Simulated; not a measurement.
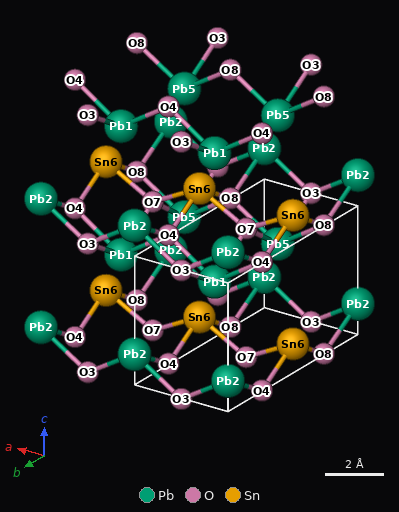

This is the input geometry for a relaxation of solid SnPb$_{3}$O$_{4}$ (built on the litharge host type). Style: ball-and-stick. Shown: the cell of the calculation, repeated 2 × 1 × 2 with one cell outlined, from a free direction.

Theory: DFT, r2SCAN+rVV10, plane waves, PAW.

Input file:
```yaml
crystal:
  lattice:
    - [3.9780885961, 0.0, 0.0]
    - [0.0, 7.9615774413, 0.0]
    - [0.0, 0.0, 4.9335335188]
  atoms:
    - { symbol: Pb, position: [0.5, 0.7435583094, 0.753710614] }
    - { symbol: Pb, position: [0.0, 0.0, 0.2388803935] }
    - { symbol: O, position: [0.5, 0.0, -0.0063265684] }
    - { symbol: O, position: [0.0, 0.7385620973, 0.0068912076] }
    - { symbol: Pb, position: [0.5, 0.2564416906, 0.753710614] }
    - { symbol: Sn, position: [0.0, 0.5, 0.2264836974] }
    - { symbol: O, position: [0.5, 0.5, 0.0197588342] }
    - { symbol: O, position: [0.0, 0.2614379027, 0.0068912076] }
kpoints:
  mp_grid: { grid: [6, 4, 6] }
hamiltonian:
  xc: r2scan
  dispersion: rvv10
scf:
  occupations: { method: fermi_dirac, width: 0.02 }
relax:
  f_tol: 0.005
  cell: {}
```

Command:
```bash
dft run input.yaml --threads 2 --pin off --max-ram 29491MiB --backend cpu --events-out ev --progress --plain --runs-dir out
```

Predict the outcome.

The atom that moves furthest relative to the cell is Sn6 (0.023 Å along −c). By element the largest moves are Sn 0.023 Å, Pb 0.014 Å, O 0.013 Å. The drawn cell changes as follows: a 3.978 → 3.926 Å (−1.3 %), b 7.962 → 7.858 Å (−1.3 %), c 4.934 → 4.961 Å (+0.6 %); the volume changes by −2.0 %. Among the contacts that change: O4–Sn6 2.187 → 2.158 Å, Sn6–O7 2.235 → 2.209 Å, Pb2–O3 2.328 → 2.302 Å, O3–Pb5 2.360 → 2.334 Å. The space group stays Pmm2 (No. 25). Over 5 accepted moves (6 points after the start) the energy falls by 5.5 meV per atom. Largest force component: 0.5 eV/Å at the start, 0.0015 eV/Å at the end. Pressure: −2.66 GPa at the start and 0.00 GPa at the end. At 1 point the geometry stayed and the basis and grid were re-selected for the new cell (energy shift of 0.1 meV per atom at most each time). The run took 3.7 min on 2 threads of AMD EPYC 7R13 Processor (Zen 3) (shared host), peak memory 1.1 GiB.

The structure at the end:

```
CELL_PARAMETERS angstrom
3.92590 0.00000 0.00000
0.00000 7.85839 0.00000
0.00000 0.00000 4.96128
ATOMIC_POSITIONS crystal
Pb 0.50000 0.74469 0.75590
Pb 0.00000 0.00000 0.23858
O 0.50000 0.00000 0.99631
O 0.00000 0.73871 0.00691
Pb 0.50000 0.25531 0.75590
Sn 0.00000 0.50000 0.22178
O 0.50000 0.50000 0.01771
O 0.00000 0.26129 0.00691
```

After the run, drawn alike:

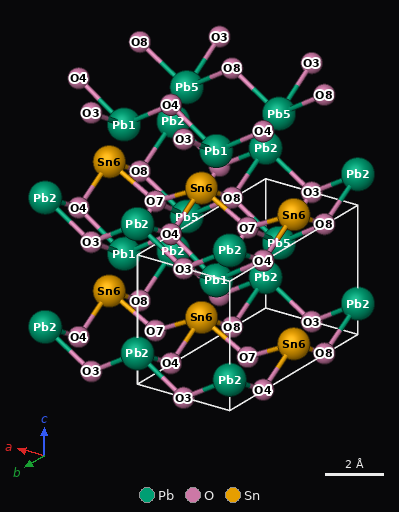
